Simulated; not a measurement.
# InSe monolayer: phonon inputs changed

Which inputs matter for the phonons of InSe monolayer, and which break the run?

Main program and level: unnamed code; DFT PBEsol, scalar-relativistic, plane waves, PAW.

**1. The starting structure**

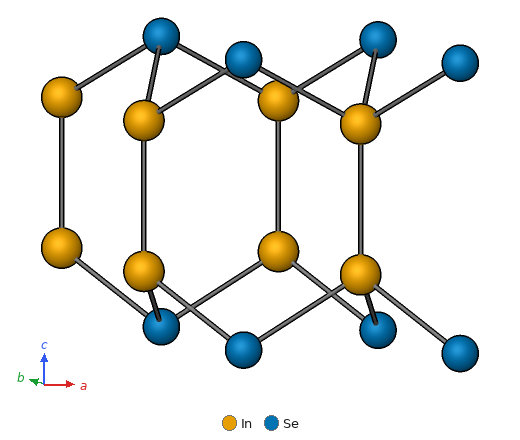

The cell as given, slightly off an axis (indium orange, selenium blue). 2×2×1 cells are drawn.

The cell holds 4 atoms: 2 In and 2 Se. Cell: a = 3.996 Å, b = 3.996 Å, c = 34.100 Å, α = 90.0°, β = 90.0°, γ = 120.0°. Vacuum lies along c.

**2. Zone-centre response**

The cell comes from relaxations at this level that are not shown. The zone centre comes first: it holds the modes that light can see, as far as symmetry allows. The response to a homogeneous field gives the Born charges and the dielectric tensor, and its change with displacement the Raman tensors.

The input, input.yaml:

```yaml
crystal:
  lattice:
    - [3.9959528346, 0.0, 0.0]
    - [-1.9979764173, 3.4605966671, 0.0]
    - [0.0, 0.0, 34.09996]
  atoms:
    - { symbol: In, position: [0.3333333333, 0.6666666667, 0.3632424786] }
    - { symbol: In, position: [0.3333333333, 0.6666666667, 0.2819195685] }
    - { symbol: Se, position: [0.6666666667, 0.3333333333, 0.4008687096] }
    - { symbol: Se, position: [0.6666666667, 0.3333333333, 0.2442933376] }
  periodic: [true, true, false]
kpoints:
  mp_grid: { grid: [9, 9, 1] }
hamiltonian:
  xc: pbesol
scf:
  occupations: { method: fixed }
output:
  eigenvalues: true
phonons:
  method: dfpt
  dielectric: true
  raman: true
```

On the command line:

```
$ dft run input.yaml --threads 8 --pin off --max-ram 14336MiB --backend cpu --events-out ev --progress --plain --runs-dir out
```

Numbers of over 12 decimals in the logs are rounded to 6 here.

The log of the run:

```text
Warning: phonons.dielectric: true without phonons.rigid_motions: the static dielectric tensor ε⁰ will be withheld (ε∞, Z* and the rows of modes are given); for a crystal or a slab, whose only rigid motions are the translations, set phonons.rigid_motions: translations
Warning: crystal.symmetry: narrowed to the stabiliser of the run's FFT grids — unitary ops 12 → 6. A phonons.method: dfpt run fills in the rows of the dynamical matrix that it does not solve by its symmetry operations, which is exact only for operations that map its FFT grids onto themselves: filled in by any other, the frequencies could depend on the order in which like atoms are typed, or, by more than the grids' own error, on where the crystal sits among the grids' points. Excluded: 6 operations. The run can therefore solve more perturbations, solve them on more k-points, or both, and cost more. [rest of the remark cut]
Engine: dft, aarch64-unknown-linux-gnu
Pseudopotentials: kind: paw
Pseudopotential: In, paw, valence charge 13, recommended cutoff 420 eV (normal), In.paw
Pseudopotential: Se, paw, valence charge 16, recommended cutoff 420 eV (normal), Se.paw
Functional definition: PBEsol
  exchange = pbesol_x
  correlation = pbesol_c
Crystal: 4 atoms, lattice volume = 471.547 Å³
Basis set: ecut = 420 eV, 9281 PW (Γ), exchange–correlation on 54×54×480 points (8 copies of the dense FFT grid, shifted against one another)
Bands: 35, of which v1, the nominal top of the filled ones, is band 29 counted from 1 (28 counted from 0)
Symmetry: 12 space group operations
k-points: 25 of 81 (irreducible under 2 space group operations, time reversal used)
Non-local potential: In, projectors of the file, l = 0: 2, l = 1: 2, l = 2: 2, l = 3: 2
Non-local potential: Se, projectors of the file, l = 0: 2, l = 1: 2, l = 2: 3, l = 3: 1
PAW form: soft (Blöchl's): semilocal exchange-correlation on the pseudo side does not see the compensation charge
PAW frozen core: In, regenerated for the run's functional, and the local potential with it (the file was generated under x = pbe(κ = 0.804, μ = 0.219515), c = pbe(β = 0.066725))
PAW frozen core: Se, regenerated for the run's functional, and the local potential with it (the file was generated under x = pbe(κ = 0.804, μ = 0.219515), c = pbe(β = 0.066725))
PAW one-centre angular grid: In, 590 points (default); XC on 64 Gauss nodes
PAW one-centre angular grid: Se, 590 points (default); XC on 64 Gauss nodes
Initial density: superposition of atomic densities (neutral atoms: chi_scale 0, normalization atom), corrected by the library's trained network
Initial wavefunctions: pseudopotential atomic-orbital guess
Functional: x = pbesol(κ = 0.804, μ = 0.123457), c = pbesol(β = 0.046)
SCF iter   1: F=—  HF=-21901.128222 eV  |F-HF|=—  |Δ(HF+E_count)|=         —  Δρ=2.32e-3  dr2=6.14e-2  ethr=1.77e-3  ⟨swp⟩=6.8  Hψ=3600  notcnv=0  defer=100
preconditioner: auto → Resta (q_TF=auto, 1.924 Å⁻¹)  ε∞=1.6  [insulator: Δε(μ)=1.650 eV  Ē_g=13.836 eV  n_scr=62 (ndim 8)  ℏωp=10.5 eV  f_vac=0.740  ε∞_Penn≈1.6  vacuum switching on, ρ_ref=1.4e-2 e/Å³]
SCF iter   2: F=—  HF=-21901.120008 eV  |F-HF|=—  |Δ(HF+E_count)|=   8.21e-3  Δρ=1.08e-3  dr2=2.80e-2  ethr=1.06e-4  ⟨swp⟩=4.1  Hψ=1839  notcnv=0  defer=100
SCF iter   3: F=—  HF=-21901.115203 eV  |F-HF|=—  |Δ(HF+E_count)|=   4.81e-3  Δρ=4.90e-4  dr2=1.48e-3  ethr=4.82e-5  ⟨swp⟩=3.6  Hψ=1138  notcnv=0  defer=100
SCF iter   4: F=—  HF=-21901.115366 eV  |F-HF|=—  |Δ(HF+E_count)|=   1.63e-4  Δρ=1.86e-4  dr2=1.53e-4  ethr=2.55e-6  ⟨swp⟩=3.0  Hψ=1608  notcnv=0  defer=100
SCF iter   5: F=—  HF=-21901.115383 eV  |F-HF|=—  |Δ(HF+E_count)|=   1.70e-5  Δρ=6.40e-5  dr2=1.80e-5  ethr=2.64e-7  ⟨swp⟩=2.7  Hψ=1598  notcnv=0  defer=100
SCF iter   6: F=—  HF=-21901.115395 eV  |F-HF|=—  |Δ(HF+E_count)|=   1.28e-5  Δρ=1.35e-5  dr2=1.13e-6  ethr=3.10e-8  ⟨swp⟩=2.8  Hψ=1334  notcnv=0  defer=100
SCF iter   7: F=—  HF=-21901.115433 eV  |F-HF|=—  |Δ(HF+E_count)|=   3.78e-5  Δρ=3.17e-6  dr2=5.91e-8  ethr=1.95e-9  ⟨swp⟩=3.0  Hψ=1632  notcnv=0  defer=100
SCF iter   8: F=—  HF=-21901.115433 eV  |F-HF|=—  |Δ(HF+E_count)|=   3.95e-8  Δρ=3.22e-7  dr2=3.01e-10  ethr=1.02e-10  ⟨swp⟩=2.9  Hψ=1741  notcnv=0  defer=100
SCF iter   9: F=—  HF=-21901.115433 eV  |F-HF|=—  |Δ(HF+E_count)|=   1.77e-9  Δρ=1.96e-7  dr2=2.69e-10  ethr=1.00e-12  ⟨swp⟩=27.3  Hψ=8671  notcnv=0
SCF iter  10: F=-21901.115433 eV  HF=-21901.115433 eV  |F-HF|=4.73e-11  |Δ(HF+E_count)|=  1.20e-10  Δρ=4.07e-8  dr2=8.45e-12  ethr=1.00e-12  ⟨swp⟩=6.6  Hψ=4992  notcnv=0
SCF 1 converged in 10 iterations: F = -21901.115433 eV  dr2 = 8.45e-12
  greatest PAW one-centre occupation: 1.000 electrons in one spin orbital (limit 2), on the Se atom at site 2 (counted from 0), in its partial waves of l = 2
NSCF: frozen V_eff on 2 k-points
DFPT response loops at Γ: preconditioner auto → none (the input reference at scf.mixing.eps_inf says where Resta's filter doesn't serve); β = 0.50; Broyden in place of MSR1
── the response to a field inside a basis, on 16×16×2 k-points: an SCF that follows is theirs, and a resumed run solves both again ──
Bands: 30, of which v1, the nominal top of the filled ones, is band 29 counted from 1 (28 counted from 0)
k-points: 136
Initial density: handed on by an earlier stage of this run
Initial wavefunctions: pseudopotential atomic-orbital guess (no wavefunctions were taken with the density)
Eigensolver: Dense (136 Hₖ)
SCF iter   1: F=—  HF=-21901.084655 eV  |F-HF|=—  |Δ(HF+E_count)|=         —  Δρ=5.51e-5  dr2=6.03e-6  ethr=1.00e-1
preconditioner: auto → Resta (q_TF=auto, 1.924 Å⁻¹)  ε∞=1.8  [insulator: Δε(μ)=1.685 eV  Ē_g=12.011 eV  n_scr=62 (ndim 8)  ℏωp=10.5 eV  f_vac=0.739  ε∞_Penn≈1.8  vacuum switching on, ρ_ref=1.0e-2 e/Å³]
SCF iter   2: F=—  HF=-21901.084659 eV  |F-HF|=—  |Δ(HF+E_count)|=   3.90e-6  Δρ=2.81e-5  dr2=1.54e-6  ethr=1.04e-8
SCF iter   3: F=—  HF=-21901.084661 eV  |F-HF|=—  |Δ(HF+E_count)|=   1.86e-6  Δρ=5.50e-6  dr2=2.28e-7  ethr=2.66e-9
SCF iter   4: F=—  HF=-21901.084661 eV  |F-HF|=—  |Δ(HF+E_count)|=   4.81e-8  Δρ=1.84e-6  dr2=7.38e-8  ethr=3.93e-10
SCF iter   5: F=—  HF=-21901.084661 eV  |F-HF|=—  |Δ(HF+E_count)|=   8.26e-9  Δρ=6.50e-7  dr2=2.10e-9  ethr=1.27e-10
SCF iter   6: F=-21901.084661 eV  HF=-21901.084661 eV  |F-HF|=1.02e-10  |Δ(HF+E_count)|=   2.27e-9  Δρ=1.42e-7  dr2=9.25e-11  ethr=3.63e-12
SCF 1 converged in 6 iterations: F = -21901.084661 eV  dr2 = 9.25e-11
DFPT response loops at Γ: mixed as the last ones told, above
DFPT response loops at Γ: mixed as the last ones told, above
SCF converged after 10 iterations
Free energy (F): -21901.115433 eV
Harris-Foulkes:  -21901.115433 eV  (|F-HF|=4.73e-11)
Internal energy: -21901.115433 eV  (E = F + TS)
E sigma→0 (E₀):  -21901.115433 eV
Fermi energy:    -6.008170 eV
--- Per-component energies (eV) ---
  E_band       = -1637.068943
  E_kinetic    = 723.212628
  E_local      = -138881.777072  (includes V_loc(G=0)·N_el)
  E_nonlocal   = -448.507651
  E_hartree    = 68767.636912
  E_xc         = -632.723330
  E_vxc        = -394.720897  (∫ρ·V_xc dr)
  E_paw        = -11904.139384  (= ΣΔE_a)
  E_vpaw       = -170.548788  (= ΣTr[D̂ρ^β])
  E_aug_tail   = -0.001153  (compensation charges beyond the density's cutoff)
  E_ewald      = 60472.694910
  E_core_change = 2.488706  (= ΣΔE_core)
  E_smearing   = -0.000000  (= −TS)
  E_closure    = 0.000000  (closes the sum)
  Σ components = -21901.115433   (vs F -21901.115433, Δ=0.00e0)
--- Band table (eV; the first three rows and the last of 25) ---
  k-point 0: bands = [... 25 lower, -6.4579, -6.3799, -6.3799, -6.0818, -4.3586, -3.1966, -0.9076 (-0.9076°), -0.9076 (-0.9076°), ... 2 higher]
  k-point 1: bands = [... 25 lower, -7.0312, -6.6142, -6.5179, -6.0170, -3.7619, -2.5813, -1.5373 (-1.5373°), -0.7845 (-0.7845°), ... 2 higher]
  k-point 2: bands = [... 25 lower, -7.7166, -6.9673, -6.8332, -6.0404, -3.1981, -2.9193, -1.2231 (-1.2231°), -1.0228 (-1.0228°), ... 2 higher]
  k-point 24: bands = [... 25 lower, -8.3356, -8.0478, -7.5463, -6.4477, -2.9666, -2.8268, -1.9086, -0.6204, ... 2 higher]
  ° read free of the cell's end (the report's vacuum.weakly_bound_levels)
--- Phonons (Γ-DFPT): 8 representative perturbations + reference, on 25 of 81 k-points (Σ response iterations 30) ---
  ASR residual: 6.134e-5 → 0.000e0 eV/Å²; symmetrization residual: 9.470e-5 eV/Å²
  The last average, over the group as it would stand without the narrowing to the FFT grids, took up to 1.831e-5 eV/Å² of the zone centre's force constants
  ASR residual per site (eV/Å²): 6.13e-5 5.81e-5 5.26e-5 3.51e-5
  Γ frequencies (cm⁻¹): 0.00 0.00 0.00 36.29 36.29 105.90 169.51 169.51 173.49 173.49 198.93 226.42
  ε∞ (high-frequency dielectric tensor):
        2.738586     0.000000     0.000000
        0.000000     2.738586     0.000000
        0.000000     0.000000     1.211953
  α∞ (the layer's polarisability for a field applied outside it; Å, Gaussian; ε∞ is over the cell's 34.100 Å):
        4.717808     0.000000     0.000000
        0.000000     4.717808     0.000000
        0.000000     0.000000     0.575153
  ε⁰ (static dielectric tensor): not given — the deck does not say what the cell's rigid motions are, and on a molecule in a box or a wire the rigid rotations would enter the sum over the modes at Γ. For a crystal or a slab, whose only rigid motions are the translations, set phonons.rigid_motions: translations.
  Born effective charges Z* (e; rows j = field, columns β = displacement):
    site 0:
         2.37650    0.00000   -0.00000
         0.00000    2.37650    0.00000
         0.00000    0.00000    0.16561
    site 1:
         2.37650    0.00000    0.00000
         0.00000    2.37650   -0.00000
        -0.00000   -0.00000    0.16561
    site 2:
        -2.37650   -0.00000   -0.00000
        -0.00000   -2.37650    0.00000
        -0.00000    0.00000   -0.16561
    site 3:
        -2.37650   -0.00000    0.00000
        -0.00000   -2.37650   -0.00000
        -0.00000   -0.00000   -0.16561
  Z* charge neutrality: 5.344e-3 e pre-enforcement
  solved inside a basis spanned on kpoints, on 16×16×2 k-points transformed towards the longest dipole: ε∞ is read to err by 1.1e-2, Z* by 1.9e-2 e (field_mesh: kpoints solves on kpoints); Z* is corrected for what the basis lacks
  Raman tensors (in the event stream and the table raman_tensors.tsv): an entry may err by 3.7e-1 Å², one of the second-order susceptibility by 5.4e-1 pm/V (basis, points and sum rule); their sum over the sites missed zero by 3.065e-4 Å² ahead of its enforcement
  optical modes at Γ without the LO–TO term, one row a degenerate level:
      ω (cm⁻¹)  modes    IR ((D/Å)²/amu)  static Raman (Å⁴/amu)  depolarisation
         36.29      2             0.0000                 0.2903           0.750
        105.90      1             0.0000                52.6890           0.092
        169.51      2             0.0000                 0.3405           0.750
        173.49      2            11.1391                 0.7130           0.750
        198.93      1             0.0270                 0.0000               —
        226.42      1             0.0000               169.2408           0.118
```

Run time: 18 min. Hardware: 8 threads of Arm Neoverse V2, shared host; peak memory 5.7 GiB.

This step gave:

```
gap on the k-mesh                                       : 1.650 eV
sum-rule residual before enforcement                    : 6.13e-5 eV/Å²
miss of the charge sum rule                             : 0.005344 e
estimated error of the dielectric tensor                : 0.01087
estimated error of the Born charges                     : 0.01877 e
point group                                             : -6m2
area per atom                                           : 3.457 Å²
highest optical mode at the zone centre (no LO-TO term) : 226.4 cm⁻¹
lowest optical zone-centre mode                         : 36.29 cm⁻¹
largest Born charge (third of the trace)                : 1.640 e
```

Without the LO-TO term. Patterns of degenerate modes are one choice out of their space. The modes at Γ (shares of kinetic energy by element, %):

```csv
mode,frequency (cm⁻¹),symmetry,In %,Se %
1,0.0,acoustic,59,41
2,0.0,acoustic,59,41
3,0.0,acoustic,59,41
4,36.3,E'',62,38
5,36.3,E'',62,38
6,105.9,A1',30,70
7,169.5,E'',38,62
8,169.5,E'',38,62
9,173.5,E',41,59
10,173.5,E',41,59
11,198.9,A2'',41,59
12,226.4,A1',70,30
```

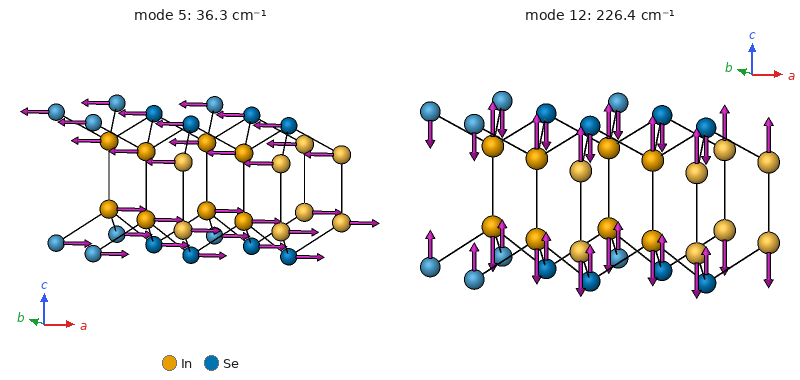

Displacement patterns of modes 5 and 12 at Γ; arrows are exaggerated. 2×2×1 cells are drawn. Some periodic images of atoms are drawn too.

Before it was imposed, the acoustic sum rule was missed by 6.1e-5 eV/Å² and the charge sum rule by 0.0053 e. Small misses are needed for a sound result but don't prove that mesh and cutoff are converged. The lowest optical mode is real, 36.3 cm⁻¹.

**3. The dispersion**

Stability and thermal properties need the whole zone. Linear response on a 3×3×1 q mesh gives force constants as far as a supercell of that size would, and the tensors from the zone-centre run are typed in so that the long-range dipole term is interpolated apart.

input.yaml, the sections that differ from step 2:

```yaml
phonons:
  method: dfpt
  qmesh: [3, 3, 1]
  temperatures: { t_max: 1000, t_step: 50 }
  qpath:
    path:
      - [0.0, 0.0, 0.0]
      - [0.5, 0.0, 0.0]
      - [0.33333333, 0.33333333, 0.0]
      - [0.0, 0.0, 0.0]
    npoints: 10
  isolated: true
  non_analytic_term:
    high_frequency_dielectric_tensor: [[2.7386, 0.0, 0.0], [0.0, 2.7386, 0.0], [0.0, 0.0, 1.212]]
    born_effective_charges:
      - { species: In, tensor: [[2.3765, 0.0, 0.0], [0.0, 2.3765, 0.0], [0.0, 0.0, 0.1656]] }
      - { species: In, tensor: [[2.3765, 0.0, 0.0], [0.0, 2.3765, 0.0], [0.0, 0.0, 0.1656]] }
      - { species: Se, tensor: [[-2.3765, 0.0, 0.0], [0.0, -2.3765, 0.0], [0.0, 0.0, -0.1656]] }
      - { species: Se, tensor: [[-2.3765, 0.0, 0.0], [0.0, -2.3765, 0.0], [0.0, 0.0, -0.1656]] }
    source: "zone-centre run at this cell"
# crystal, kpoints, hamiltonian, scf, output: as in step 2
```

The log of the run:

```text
Warning: phonons: the dynamical matrix that this run interpolates holds no multipole term above the dipole-dipole one, and a site of this crystal is no centre of inversion, so its interpolated transverse optical and acoustic branches and sound speeds can stay off near Gamma, and the density of states and the thermodynamics with them. What a run solves at a wave vector of phonons.qpoints, Gamma apart, where the deck admits one, is free of this, and under fd what a larger phonons.supercell samples
[...]
Crystal: 4 atoms, lattice volume = 471.547 Å³
Basis set: ecut = 420 eV, 9281 PW (Γ), exchange–correlation on 54×54×480 points (8 copies of the dense FFT grid, shifted against one another)
Bands: 35, of which v1, the nominal top of the filled ones, is band 29 counted from 1 (28 counted from 0)
Symmetry: 12 space group operations
k-points: 12 of 81 (irreducible under 6 space group operations, time reversal used)
[...]
SCF iter   1: F=—  HF=-21901.128418 eV  |F-HF|=—  |Δ(HF+E_count)|=         —  Δρ=2.31e-3  dr2=6.13e-2  ethr=1.77e-3  ⟨swp⟩=6.8  Hψ=1724  notcnv=0  defer=48
[...]
SCF iter  11: F=-21901.115433 eV  HF=-21901.115433 eV  |F-HF|=1.46e-10  |Δ(HF+E_count)|=  1.46e-11  Δρ=1.96e-8  dr2=2.97e-12  ethr=1.00e-12  ⟨swp⟩=25.2  Hψ=3676  notcnv=0
SCF 1 converged in 11 iterations: F = -21901.115433 eV  dr2 = 2.97e-12
[...]
NSCF: frozen V_eff on 12 k-points
[...]
DFPT response loops at q = (0, 0, 0) (fractional): preconditioner auto → none (the input reference at scf.mixing.eps_inf says where Resta's filter doesn't serve); β = 0.50; Broyden in place of MSR1
[...]
SCF converged after 11 iterations
Free energy (F): -21901.115433 eV
[...]
Internal energy: -21901.115433 eV  (E = F + TS)
E sigma→0 (E₀):  -21901.115433 eV
Fermi energy:    -6.008169 eV
[...]
--- Band table (eV; the first three rows and the last of 12) ---
  k-point 0: bands = [... 25 lower, -6.4579, -6.3799, -6.3799, -6.0818, -4.3586, -3.1966, -0.9076 (-0.9076°), -0.9076 (-0.9076°), ... 2 higher]
  k-point 1: bands = [... 25 lower, -7.0312, -6.6142, -6.5179, -6.0170, -3.7619, -2.5813, -1.5373 (-1.5373°), -0.7845 (-0.7845°), ... 2 higher]
  k-point 2: bands = [... 25 lower, -7.7166, -6.9673, -6.8332, -6.0404, -3.1981, -2.9193, -1.2231 (-1.2231°), -1.0228 (-1.0228°), ... 2 higher]
  k-point 11: bands = [... 25 lower, -8.8530, -7.7855, -7.3020, -7.1061, -3.4917, -2.8019, -1.9593, -0.9782, ... 2 higher]
  ° read free of the cell's end (the report's vacuum.weakly_bound_levels)
--- Phonons (Γ-DFPT): 8 representative perturbations + reference (Σ response iterations 28) ---
  ASR residual: 3.868e-5 → 0.000e0 eV/Å²; symmetrization residual: 2.508e-5 eV/Å²
[...]
ASR residual per site (eV/Å²): 3.87e-5 3.35e-5 3.79e-5 4.53e-6
[...]
--- Phonons (arbitrary-q DFPT): 3 irreducible q on the 3×3×1 mesh ---
  q = [0.0000, 0.0000, 0.0000] (star 1, of the zone-centre solve; hermiticity 4.30e-6, symmetrization 8.18e-12, taken by the last average 1.83e-6): -0.00 -0.00 -0.00 36.29 36.29 105.90 169.51 169.51 173.48 173.48 198.93 226.42
  q = [0.0000, 0.3333, 0.0000] (star 6, 12 solved perturbations on 45 of 81 k-point pairs; hermiticity 3.78e-6, symmetrization 6.11e-10, taken by the last average 2.09e-6): 38.65 42.26 58.01 59.04 85.54 115.98 171.02 172.68 175.08 194.84 195.10 222.98
  q = [0.3333, 0.3333, 0.0000] (star 2, 8 solved perturbations in 256 linear systems a pass and spin channel, the states on 45 of 81 k-point pairs; hermiticity 1.41e-5, symmetrization 1.32e-6, taken by the last average 2.69e-6): 44.32 45.47 74.79 86.69 87.39 120.96 175.62 180.63 184.04 184.94 188.57 220.05
  sum rule: each row above includes the acoustic sum rule's correction from the zone centre's row sums; it moved no ω² by more than (0.36 cm⁻¹)²
  mesh force constants: q→R imaginary residual 0.00e0; ASR residual 3.868e-5 → 0.000e0 eV/Å²; symmetrization residual 7.105e-15 eV/Å²
  interpolated dispersion: 31 rows × 12 modes
  density of states and harmonic sums: on the 18×18×1 q-mesh, interpolated from the force constants of a 3×3×1 supercell (with the dipole–dipole term of supplied tensors)
  largest difference from the sums on the solved wave vectors: F 9.05e-2 eV, S 1.15e-4 and C_V 2.47e-5 eV/K
  zero-point energy: 0.094700 eV/cell   skipped modes (ω ≤ 0): 5, of them read as no rigid motion or as one in doubt: 2 (3.704e-2 modes/cell left out, lowest -6.11 cm⁻¹)   left out of the sums: 3.86e-3 of the cell's modes: C_V's classical limit lies that fraction below 3 k_B per atom; for a crystal, a wire or a layer, F and S can be off by more, and a phonons.interpolated_qmesh denser along its periods is the remedy for the sampling
```

Wall time 3.9 min (8 threads); peak memory 2.8 GiB.

Numbers from this step:

- sum-rule residual before enforcement: 3.87e-5 eV/Å²
- lowest frequency on the path: -6.178 cm⁻¹
- highest frequency on the path or at a solved wavevector: 226.4 cm⁻¹
- lowest mode on the q mesh (acoustic modes at Γ apart): 36.29 cm⁻¹

Frequencies (cm⁻¹) solved at each irreducible wavevector; negative means imaginary. Frequencies by wavevector, by row:

```csv
q in reciprocal lattice units,star,mode 1,mode 2,mode 3,mode 4,mode 10,mode 11,mode 12
0 0 0,1,0,0,0,36.3,173.5,198.9,226.4
0 0.3333 0,6,38.6,42.3,58,59,194.8,195.1,223
0.3333 0.3333 0,2,44.3,45.5,74.8,86.7,184.9,188.6,220.1
```

Symmetry leaves 3 wavevectors to solve. The lowest mode among them, the acoustic zeros apart, lies at Γ and is real, 36.3 cm⁻¹. Between them the interpolated path dips to 6i cm⁻¹.

[end of part 1 of 2]

[Logs are printed without paths, hosts, clocks, repeated set-up lines and the standing remarks that a program may print on its own settings, such as how far it seeks lower states.]

[Hosts, paths, dates, database ids (printed as entryN), source tags and the programs' standing remarks are cut or masked in the printed files.]
